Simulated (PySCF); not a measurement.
## Run report: Se, atomic calculation

Se, configuration 1s2 2s2 2p6 3s2 3p6 3d10 4s2 4p3 5s1, multiplicity 5. Computed at this level: unrestricted wB97X-V, aug-cc-pwCVTZ-PP with ECP10, scalar-relativistic core potential (PySCF).

### Summary

| quantity | value |
| --- | --- |
| outcome | converged |
| total energy (valence electrons, under a core potential) | −372.874711 hartree |
| ⟨S²⟩ | 6.000 |
| SCF iterations | 7 |
| hardware | 1 CPU thread, shared host |
| CPU time | 4.2 s (integrals apart) |

### Notes

This is not the ground configuration of the species.

### Input file
```python
from pyscf import gto, scf, dft, mp, cc
mol = gto.M(atom="Se 0 0 0", charge=0, spin=4, symmetry="D2h",
            basis="aug-cc-pwCVTZ-PP",
            ecp="aug-cc-pwCVTZ-PP")
mf = dft.UKS(mol, xc="WB97X_V")
mf.irrep_nelec = {'Ag': (5, 4), 'B1g': (1, 1), 'B2g': (1, 1), 'B3g': (1, 1), 'B1u': (2, 1), 'B2u': (2, 1), 'B3u': (2, 1)}
mf.kernel()
```

The script is an equivalent of what the driver set up; the driver started from orbitals of its own, so the log can be shorter than this script's would be, and it computed the properties (radii, ⟨L²⟩, response) afterwards. It held the occupations shell by shell, which the script's counts by irreducible representation don't always enforce.

### Log (extracts)
```
damping factor = 0
level_shift factor = 0
DIIS = <class 'pyscf.scf.diis.CDIIS'>
diis_start_cycle = 1
diis_space = 10
diis_damp = 0
SCF conv_tol = 1e-09
SCF conv_tol_grad = None
number electrons alpha = 14  beta = 10
XC functionals = WB97X_V
    N. Mardirossian and M. Head-Gordon.,  Phys. Chem. Chem. Phys. 16, 9904-9924 (2014)
NLC functional = WB97X_V
cycle= 1 E= -372.874565863615  delta_E= -0.0161  |g|= 0.0369  |ddm|= 0.453
cycle= 2 E= -372.874675109634  delta_E= -0.000109  |g|= 0.0212  |ddm|= 0.143
cycle= 3 E= -372.874706382833  delta_E= -3.13e-05  |g|= 0.00496  |ddm|= 0.0344
cycle= 4 E= -372.874710811625  delta_E= -4.43e-06  |g|= 0.000772  |ddm|= 0.0267
cycle= 5 E= -372.874711436217  delta_E= -6.25e-07  |g|= 0.000153  |ddm|= 0.0181
cycle= 6 E= -372.87471148438  delta_E= -4.82e-08  |g|= 9.79e-06  |ddm|= 0.00666
cycle= 7 E= -372.874711484586  delta_E= -2.05e-10  |g|= 8.25e-07  |ddm|= 0.00047
converged SCF energy = -372.874711484586  <S^2> = 6.0003751  2S+1 = 5.00015
```

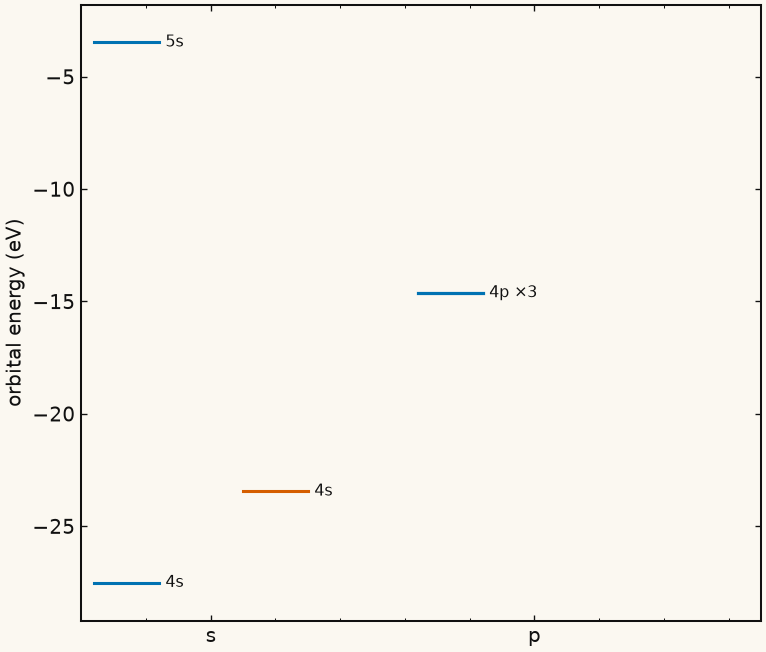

Orbital energies of the mean field, from the top down to −27.5 eV, by angular momentum, α spin at the left of each column and β at the right; ×n counts the orbitals under one label. Empty levels that the record names by l alone aren't drawn. The highest filled orbital is 5s α at −3.48 eV, the lowest empty one p β at −4.84 eV.
